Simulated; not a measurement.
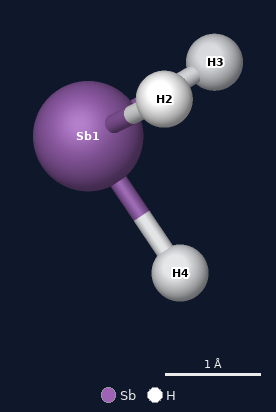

This is the input geometry for a relaxation of SbH3. A ball-and-stick model, seen from a free direction.

The calculation used RKS PBE0-D4/def2-TZVP.

Input file:
```yaml
crystal:
  periodic: [false, false, false]
  atoms:
    - {symbol: Sb, position_ang: [0.498700, 0.019264, 1.081679]}
    - {symbol: H, position_ang: [1.145077, -0.673596, -0.372007]}
    - {symbol: H, position_ang: [0.034971, 1.375731, 0.104023]}
    - {symbol: H, position_ang: [-1.015227, -0.694468, 0.623425]}
basis:
  gaussian: {orbitals: def2-TZVP}
hamiltonian: {xc: pbe0, dispersion: d4}
relax: {f_tol: 0.005, max_steps: 200}
```

Run as
```bash
dft run in.yaml --threads 2 --pin off --events-out ev --progress --plain --max-ram 5222MiB
```

Q: What does the optimiser find from here?

A: Over 3 accepted moves (4 points after the start) the energy falls by 0.049 eV. Largest force component: 1 eV/Å at the start, 0.00011 eV/Å at the end. The line search rejected the trial step at point 1 of the run, counted from 0. The atom that moves furthest after the best rigid fit is Sb1 (0.074 Å). Largest moves by element: Sb 0.074 Å, H 0.045 Å. Among the contacts that change: Sb1–H2 1.735 → 1.707 Å. Among the angles between lasting bonds that change: H2–Sb1–H3 86.5° → 91.4°. The run took 4.1 s on 2 threads of Intel Xeon Platinum 8259CL @ 2.50GHz (shared host).

The structure at the end:

```xyz
4

Sb    0.4675    0.0180    1.0141
H     1.1854   -0.6917   -0.3630
H     0.0448    1.4138    0.1261
H    -1.0342   -0.7132    0.6599
```

After the run, drawn alike:

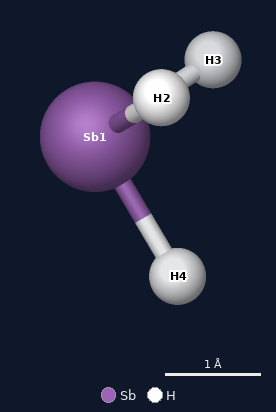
